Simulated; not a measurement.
The system is Ni(110).

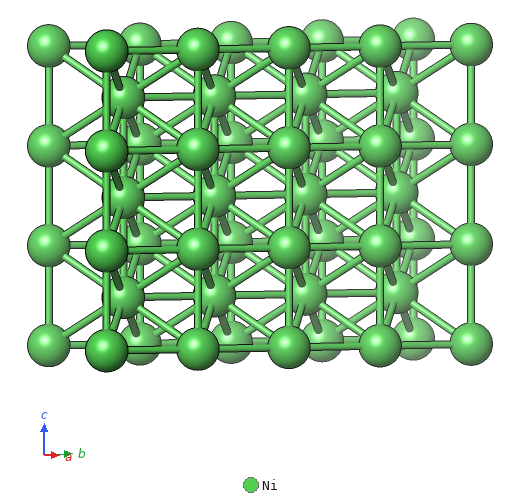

The structure (nickel green). 1×4×1 cells are drawn. Some periodic images of atoms are drawn too.

The cell holds 7 atoms: 7 Ni. Its edges and angles: a = 3.520 Å, b = 2.489 Å, c = 25.467 Å, α = 90.0°, β = 90.0°, γ = 90.0°. Vacuum lies along c.

```xyz
7
Lattice="3.5200 0.0000 0.0000 0.0000 2.4890 0.0000 0.0000 0.0000 25.4670" Properties=species:S:1:pos:R:3
Ni    0.0000    0.0000    9.0000
Ni    1.7600    1.2445   10.2445
Ni    0.0000    0.0000   11.4890
Ni    1.7600    1.2445   12.7335
Ni    0.0000    0.0000   13.9780
Ni    1.7600    1.2445   15.2225
Ni    0.0000    0.0000   16.4670
```

Method: plane-wave DFT, PBE, built-in PAW. Settings: metal Ni, face 110, setting PBE, built-in PAW (420 eV), starting moments 0.7 0.7 0.7 0.7 0.7 0.7 0.7 μB.

Running mean over 1.245 Å of the planar mean; the ramp of the sawtooth is left out.

Predict the electron's electrostatic potential energy less the Fermi level against z.

In the vacuum the potential turns flat, and its height over the Fermi level, 4.53 eV, is the work function of the face beside that plateau.

The electron's electrostatic potential energy less the Fermi level by z:

| z (Å) | electron's electrostatic potential energy less the Fermi level (eV) |
| --- | --- |
| 4 | 4.53 |
| 6 | 4.51 |
| 8 | 0.870 |
| 10 | -10.3 |
| 12 | -10.4 |
| 14 | -10.4 |
| 16 | -10.0 |
| 18 | 3.70 |
| 20 | 4.53 |
| 22 | 4.53 |

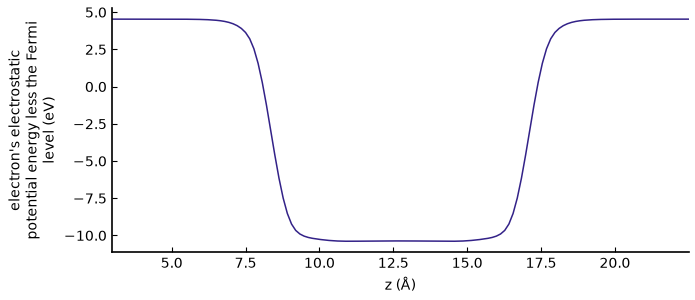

Electron's electrostatic potential energy less the Fermi level, plotted against z.

Wall times in the study that this comes from, which may hold more runs than are used here (Ni, 7 atoms, k-mesh 12×16×1), all on 4 threads of Arm Neoverse N1, shared host:

| run | level | cutoff | wall time |
| --- | --- | --- | --- |
| SCF | PBE, spin-polarised | 420 eV | 4.8 min |
| SCF | LDA, spin-polarised | 420 eV | 5.2 min |
| SCF | PBEsol, spin-polarised | 420 eV | 4.4 min |
| SCF | RPBE, spin-polarised | 420 eV | 4.3 min |
| SCF | r2SCAN, spin-polarised | 500 eV | 20 min |
| SCF | PBE, spin-polarised | 1400 eV | 26 min |
| SCF | LDA, spin-polarised | 1333.4 eV | 26 min |
| relaxation of atoms | PBE, spin-polarised | 420 eV | 12 min |

[Logs are printed without paths, hosts, clocks, repeated set-up lines and the standing remarks that a program may print on its own settings, such as how far it seeks lower states.]

[Hosts, paths, dates, database ids (printed as entryN), source tags and the programs' standing remarks are cut or masked in the printed files.]

[Maps of the electrostatic potential energy from the program leave out the sawtooth potential of an applied field or a dipole correction, so their vacuum need not be flat; planar profiles and work functions include it.]
